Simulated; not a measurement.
# ZrSi (model cell, started as rocksalt type): heat capacity C_V against temperature, fitted and tested on a withheld row

System: ZrSi (model cell, started as rocksalt type), 1 Zr and 1 Si in the cell, space group Fm-3m. Cell as run: a = 3.777, b = 3.777, c = 3.777 Å, angles 60.0, 60.0, 60.0°, 2 atoms. From the study “Lattice dynamics of ZrSi (model cell, started as rocksalt type)”.

Method: DFT PBEsol, scalar-relativistic, plane waves, PAW; PAW set soft_1. Settings shared by all rows: cutoff 420 eV, 16×16×16 k-mesh, 4×4×4 q-mesh, Methfessel-Paxton occupations, smearing width 0.2 eV, PAW set soft 1. The program's warnings: eigensolver not converged. A phonon run warned that its eigensolver left some bands unconverged in a pass. The starting cell was built on a prototype and not taken from a measurement, so the phase need not exist. These are harmonic frequencies at zero temperature: anharmonic shifts, linewidths and thermal expansion are left out.

Harmonic thermodynamic functions per atom, from the density of states. Interpolated from a 4×4×4 q mesh.

The table, with one value held back:

```
temperature (K)  heat capacity C_V (J/mol-atom/K)
              0                              0.00
             50                              3.71
            100                             10.80
            200                             18.98
            300                             21.93
            400                             23.16
            500                                 ?
            600                             24.12
            700                             24.34
            800                             24.48
            900                             24.57
           1000                             24.64
```

Q: What heat capacity C_V should the row at temperature = 500 K hold? Fit a suitable law to the other rows.

**Law.** At high temperature the harmonic heat capacity approaches 3R as C_V = 3R (1 − Θ²/20T² + b/T⁴), a parabola in 1/T², with Θ the second-moment Debye temperature. Only rows above 0.85 × 3R are used. In symbols, C_V = c0 + c1 w + c2 w², w = 10⁴/T², with heat capacity C_V in J/mol-atom/K.

**Fit.** Least squares on 7 rows gives c0 = 24.9425, c1 = -30.3099 and c2 = 28.7616.

```
temperature (K)         w  computed     fit  computed − fit
            300   0.11111     21.93  21.930           0.000
            400    0.0625     23.16  23.160           0.000
            600  0.027778     24.12  24.123          -0.003
            700  0.020408     24.34  24.336           0.004
            800  0.015625     24.48  24.476           0.004
            900  0.012346     24.57  24.573          -0.003
           1000      0.01     24.64  24.642          -0.002
```

The intercept, 24.94, stands against 3R = 24.94 J/(mol K). From the linear term, Θ = √(−20 × 10⁴ c1 / c0) = 493 K.

**Prediction.** At temperature = 500 K, w = 0.04, so the law predicts 23.776 J/mol-atom/K. The computed value is 23.78 J/mol-atom/K, within one unit of its last digit of the prediction. The row lies between fitted rows, so this is an interpolation. The miss is of the size of the rounding of the printed values.

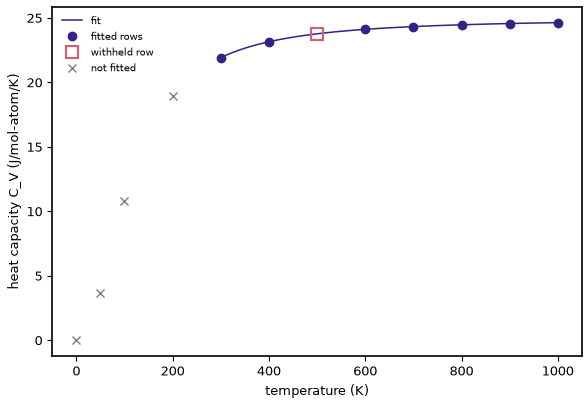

The rows, the fitted law and the withheld row.

Measured cost: 5 min on 4 threads of Arm Neoverse V2, shared host (DFPT phonons, PBEsol, ZrSi, 2 atoms, k-mesh 16×16×16, cutoff 420 eV, q-mesh 4×4×4).

[Logs are printed without paths, hosts, clocks, repeated set-up lines and the standing remarks that a program may print on its own settings, such as how far it seeks lower states.]

[Hosts, paths, dates, database ids (printed as entryN), source tags and the programs' standing remarks are cut or masked in the printed files.]
